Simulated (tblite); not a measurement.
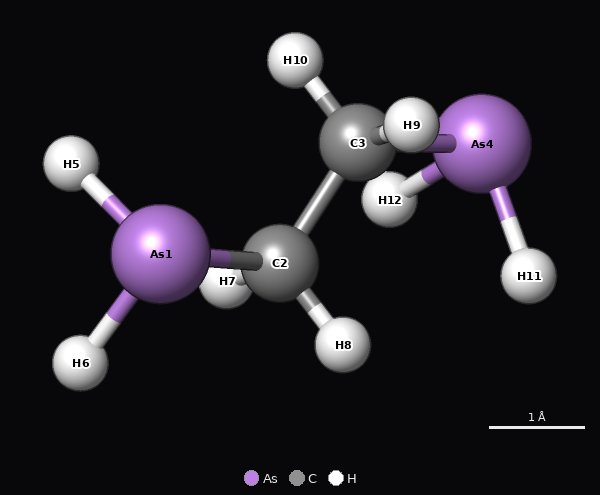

Fig. 1: The input geometry (ball-and-stick view, seen at a tilt; atoms are numbered from 1 in the order of the input). Bond lengths as drawn: As–C 1.99 to 2.00 Å, As–H 1.50 to 1.51 Å, C–C 1.52 Å and C–H 1.09 to 1.10 Å.

**C2H8As2: molecular dynamics**

C2H8As2, computed with GFN2-xTB Langevin dynamics, gas phase (tblite 0.8.0).

## What the program printed
```
t/fs     T/K      E/eV
    0.0   261.5   -355.53317
   25.0   155.9   -355.29171
   50.0   261.2   -355.19012
   75.0   258.4   -355.14217
  100.0   197.5   -355.05827
  125.0   307.7   -355.12786
  150.0   266.8   -355.13143
  175.0   319.8   -355.14252
  200.0   226.9   -355.15469
  225.0   224.7   -355.22371
  250.0   259.7   -355.05764
  275.0   276.7   -355.07895
  300.0   455.4   -355.24256
  325.0   286.7   -355.07286
  350.0   449.3   -355.20553
  375.0   289.7   -355.27082
  400.0   276.1   -355.17426
  425.0   264.6   -355.17015
  450.0   384.2   -355.05079
  475.0   309.8   -355.00677
  500.0   295.9   -355.06868
  525.0   387.8   -355.12052
  550.0   261.0   -355.04426
  575.0   216.4   -355.01688
  600.0   265.1   -355.07043
  625.0   218.0   -355.01127
  650.0   331.6   -355.11546
  675.0   324.2   -355.13917
  700.0   221.4   -355.14297
  725.0   264.4   -355.17892
  750.0   298.2   -355.30185
  775.0   249.0   -355.26561
  800.0   215.1   -355.02833
  825.0   276.8   -355.15639
  850.0   216.2   -355.23761
  875.0   370.2   -355.24824
  900.0   304.8   -355.18742
  925.0   281.7   -355.19882
  950.0   279.8   -355.14542
  975.0   306.1   -355.11062
 1000.0   327.0   -355.09494
```

## Trajectory as extended XYZ (Å, eV, eV/Å), 9 of the 41 frames kept, from step=0 to step=40
```
12
Properties=species:S:1:pos:R:3:forces:R:3 step=0 time_fs=0.0 energy=-355.53317 temperature=261.5
As    2.2261    0.0859    0.6835    0.0031   0.0008   0.0013
C     0.3556    0.4351    0.0826    0.0019   0.0040  -0.0003
C    -0.5344   -0.7738    0.3125    0.0022   0.0023   0.0013
As   -2.4277   -0.5122   -0.2291   -0.0045  -0.0015   0.0002
H     2.5470   -0.8062   -0.4852    0.0003  -0.0008  -0.0001
H     2.7985    1.2512   -0.0754   -0.0006  -0.0011   0.0014
H     0.3543    0.7153   -0.9749   -0.0041  -0.0006  -0.0006
H    -0.0230    1.2922    0.6515    0.0004  -0.0034  -0.0018
H    -0.5307   -1.0533    1.3735    0.0005  -0.0010  -0.0017
H    -0.1484   -1.6388   -0.2409   -0.0005   0.0003   0.0008
H    -2.5369    0.8472    0.4074    0.0000   0.0001  -0.0005
H    -2.0792    0.1567   -1.5316    0.0013   0.0008  -0.0001
12
Properties=species:S:1:pos:R:3:forces:R:3 step=5 time_fs=125.0 energy=-355.12786 temperature=307.7
As    2.0024    0.1741    0.6488   -0.7465   0.1666  -0.5003
C     0.0675    0.5257    0.1851   -0.0968   0.4928   0.3056
C    -0.8222   -0.6695    0.3668    0.6551  -1.7801  -0.0981
As   -2.6564   -0.2948   -0.1555   -0.4170   0.0702   0.0786
H     1.9701   -1.0268   -0.2354    0.2075  -0.2510  -0.0204
H     2.3010    0.9656   -0.5672    0.6102   0.1986  -0.0881
H    -0.0904    1.0809   -0.7619    0.3428  -0.7406   0.0037
H    -0.3257    1.2347    0.9025    0.1248   0.5351   0.6159
H    -0.6672   -1.1015    1.3747   -0.3381   0.3939  -0.0495
H    -0.5516   -1.5588   -0.2863    0.0433   0.8377   0.2436
H    -2.6398    1.1753    0.2469    0.0326  -0.2019  -0.0943
H    -2.0439    0.0246   -1.4715   -0.4179   0.2788  -0.3967
12
Properties=species:S:1:pos:R:3:forces:R:3 step=10 time_fs=250.0 energy=-355.05764 temperature=259.7
As    1.8898    0.2739    0.6286   -0.4485  -0.7206  -0.7854
C    -0.0665    0.5321    0.1092   -0.7154  -0.6784   0.4943
C    -1.0082   -0.6512    0.5919   -0.4834   1.5354   0.9100
As   -2.9184   -0.4435   -0.0679    0.5686   0.4246  -0.6191
H     2.0781   -0.6545   -0.6583    0.0725   0.4700   0.8843
H     2.4426    1.4137   -0.1839   -0.2089   0.0595  -0.0314
H    -0.0470    0.4881   -0.9949   -0.2600   0.4962   0.4497
H    -0.4769    1.5224    0.5235    0.5430  -1.3161  -0.7385
H    -1.2153   -0.5473    1.6966    0.7508  -0.3568  -0.6922
H    -0.7076   -1.6875    0.3690    0.2981   0.6092   0.0013
H    -3.2833    0.8794    0.6059    0.3082  -0.2507   0.0573
H    -2.4118    0.3951   -1.2446   -0.4251  -0.2724   0.0696
12
Properties=species:S:1:pos:R:3:forces:R:3 step=15 time_fs=375.0 energy=-355.27082 temperature=289.7
As    1.6730    0.5506    0.6321   -0.4809   0.0755  -0.5710
C    -0.3142    0.5309    0.1978   -1.0321   0.7066   0.4314
C    -1.0562   -0.7510    0.6835    1.2409   0.6129  -0.3075
As   -2.9709   -0.7931    0.1153    0.2778  -0.9447   0.2970
H     2.0703   -0.5071   -0.4265   -0.2111   0.4457   0.2422
H     1.9495    1.7103   -0.3515   -0.0559  -0.4900   0.2524
H    -0.4974    0.6474   -0.8961    0.3094  -0.0770   0.5810
H    -0.8027    1.4568    0.6830    0.7578  -1.0706  -0.4754
H    -0.8783   -0.9108    1.7807   -0.3260   0.0545  -0.8609
H    -0.5316   -1.5513    0.1094   -0.5217  -0.0459   0.5945
H    -3.3639    0.5862    0.4637    0.1904   0.4898  -0.0163
H    -2.5666   -0.4355   -1.2712   -0.1487   0.2431  -0.1672
12
Properties=species:S:1:pos:R:3:forces:R:3 step=20 time_fs=500.0 energy=-355.06868 temperature=295.9
As    1.5599    0.4888    1.0339    0.4860   1.1033  -0.5827
C    -0.0749    0.1916   -0.0688   -0.0746   0.7726  -0.3062
C    -0.8646   -0.9658    0.4360    0.1354  -2.9271   0.7018
As   -2.8374   -1.0627    0.2987    0.0795   0.3661   0.1327
H     2.4182    0.9486   -0.1991   -0.3013  -0.2018   0.6458
H     1.2153    2.0207    1.2773    0.2916  -0.8436  -0.0579
H     0.1799    0.1553   -1.1600   -0.3969  -0.1255   0.8868
H    -0.6828    1.0783    0.1361    0.0039   0.1737  -0.3932
H    -0.7077   -1.1928    1.5494    0.0554   0.5954  -0.9945
H    -0.5406   -1.9527   -0.0190    0.1286   0.8324   0.1212
H    -2.9065    0.1463    1.1774   -0.3800   0.1490   0.0662
H    -2.9460   -0.1612   -0.8816   -0.0274   0.1054  -0.2199
12
Properties=species:S:1:pos:R:3:forces:R:3 step=25 time_fs=625.0 energy=-355.01127 temperature=218.0
As    1.5371    0.3941    1.0166   -0.7670  -0.1579   0.8498
C    -0.3407    0.3893    0.3092    0.7831   1.3978  -1.1922
C    -0.8565   -0.9989    0.4206   -0.5227  -0.4813  -1.1712
As   -2.7853   -1.2595    0.3080   -1.0434   0.6585  -0.0063
H     1.4208    1.8382    1.4277    0.1525  -0.0449   0.1016
H     0.8357   -0.0780    2.3823    0.8871   0.4224  -0.5536
H    -0.3169    0.7958   -0.7745   -0.3108  -0.5996   1.4403
H    -0.8861    1.0963    0.9386   -0.1669   0.0119  -0.1667
H    -0.4634   -1.4704    1.3114    0.1677  -0.5162  -0.0246
H    -0.6234   -1.5312   -0.5282    0.7363  -0.2165   0.6904
H    -3.2601   -0.4613    1.4937    0.1823  -0.1552   0.3818
H    -2.9626    0.0840   -0.3760   -0.0983  -0.3192  -0.3492
12
Properties=species:S:1:pos:R:3:forces:R:3 step=30 time_fs=750.0 energy=-355.30185 temperature=298.2
As    1.5999    0.5906    0.8441   -0.3444  -0.3829   0.6899
C    -0.4340    0.4946    0.7155    0.3167   0.0627   0.7271
C    -0.9412   -0.7644    0.1031    1.0799  -1.1768  -1.5804
As   -2.8361   -1.1450    0.2898   -0.4091   0.2298   0.5590
H     1.6446    1.4843    2.0795   -0.1198  -0.0495  -0.3118
H     1.8038   -0.6043    1.8432   -0.2624   0.4281  -0.5217
H    -0.7369    1.2830    0.0587   -0.1206   0.9436  -0.2382
H    -0.9477    0.6300    1.6825    0.4528   0.1542  -0.0597
H    -0.3950   -1.6256    0.5093   -0.0820  -0.1632   0.1977
H    -0.6773   -0.8138   -1.0030   -0.2591   0.1745   0.8576
H    -2.7856   -0.6533    1.7544   -0.2964  -0.1614  -0.4355
H    -3.2903    0.2284   -0.1632    0.0444  -0.0590   0.1159
12
Properties=species:S:1:pos:R:3:forces:R:3 step=35 time_fs=875.0 energy=-355.24824 temperature=370.2
As    1.5360    0.7351    0.8805    1.5940  -0.5528   0.4713
C    -0.3041    0.2689    1.0795   -1.2222  -0.1425   1.0032
C    -0.8051   -0.8525    0.1978   -0.3522   0.4332  -0.3181
As   -2.7755   -1.1979    0.3698    0.7028  -1.9590   0.0345
H     1.5958    1.5315    2.1480   -0.1123   0.2959  -0.0261
H     2.0135   -0.4360    1.8082   -0.0213   0.3270  -0.6375
H    -0.8703    1.1832    0.9722   -0.4423   0.4881  -0.6817
H    -0.5279    0.0329    2.1266    0.1946  -0.3468   0.1649
H    -0.3258   -1.7836    0.4868    0.2257  -0.2272  -0.0640
H    -0.5447   -0.6373   -0.8554   -0.1867  -0.2020   0.2131
H    -2.7501   -1.1369    1.8875   -0.0589   0.2297  -0.2339
H    -3.2360    0.1299    0.2153   -0.3211   1.6564   0.0744
12
Properties=species:S:1:pos:R:3:forces:R:3 step=40 time_fs=1000.0 energy=-355.09494 temperature=327.0
As    1.5284    0.6344    1.1625    1.0833  -0.4697   0.4641
C    -0.2861   -0.0120    1.4885    0.4675  -1.4022  -1.2020
C    -0.7729   -0.6902    0.1749   -0.1097  -1.0466   1.0253
As   -2.6365   -1.3754    0.3893   -0.1127   0.3558   0.2564
H     1.8016    0.8725    2.6128   -0.0333   0.4223   0.1649
H     2.3220   -0.6722    1.4666   -0.4481   0.2577  -0.4376
H    -0.8489    0.8599    1.6684   -0.9334   1.1756   0.0824
H    -0.4259   -0.6441    2.3602    0.2523  -0.3366   0.0778
H    -0.2271   -1.6471   -0.0621    0.2287   1.1377   0.0976
H    -0.7201    0.0305   -0.6159    0.2368   0.1112  -0.6598
H    -2.6277   -0.5987    1.6806   -0.7224  -0.2018   0.0084
H    -3.3423   -0.2295   -0.3049    0.0908  -0.0033   0.1223
```

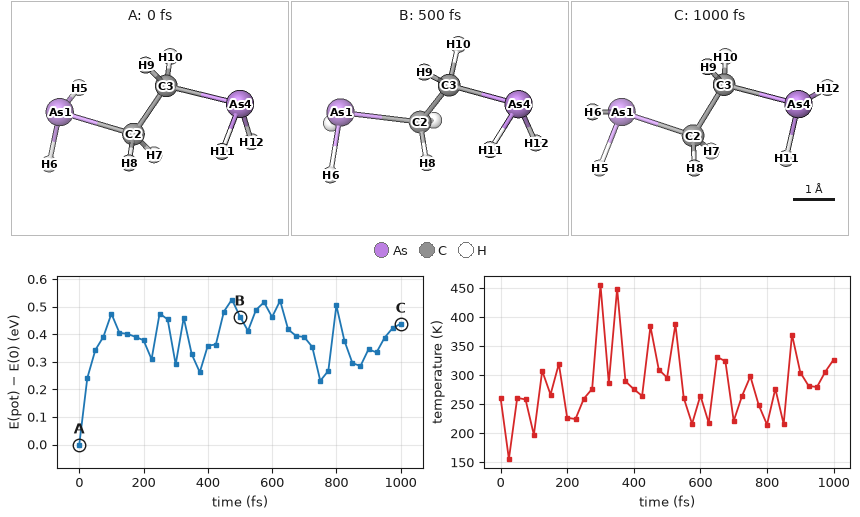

Fig. 2: Frames of the molecular dynamics (ball-and-stick, seen at a tilt) above the curves, on which the letters mark them. The trajectory kept here has 41 frames over 1000 fs. The temperature starts at 262 K, ranges from 156 to 455 K and averages 281 K over the second half. The potential energy ends 0.438 eV above its first value. After an unweighted best fit of the last frame on the first, the root-mean-square displacement is 0.99 Å, and H6 has moved furthest (1.93 Å).

This output came from the following input.

## Input
```
{"job": {"kind": "md", "xc": "GFN2-xTB", "basis": "xTB", "temperature": 300, "steps": 2000, "every": 50}, "charge": 0, "multiplicity": 1}
As     2.226061     0.085911     0.683525
C      0.355646     0.435108     0.082552
C     -0.534385    -0.773817     0.312520
As    -2.427744    -0.512173    -0.229087
H      2.546976    -0.806187    -0.485180
H      2.798516     1.251248    -0.075424
H      0.354254     0.715335    -0.974947
H     -0.022958     1.292187     0.651533
H     -0.530717    -1.053345     1.373481
H     -0.148398    -1.638825    -0.240857
H     -2.536871     0.847158     0.407437
H     -2.079182     0.156715    -1.531582
```

The first line tells a small driver script what to run in tblite; the rest is the geometry in Å.

Launched with:
```bash
OMP_NUM_THREADS=1 python <driver script> task.json out
```

## Results in brief

| quantity | value |
| --- | --- |
| outcome | finished |
| mean temperature over the second half | 281 K |
| trajectory | 41 frames kept, 1000 fs |
| hardware | 1 CPU thread, shared host |
| wall time | 8.7 s |
| peak memory | 0.18 GiB |

Hardware used: one thread of Arm Neoverse V1. The machine was shared with other jobs.
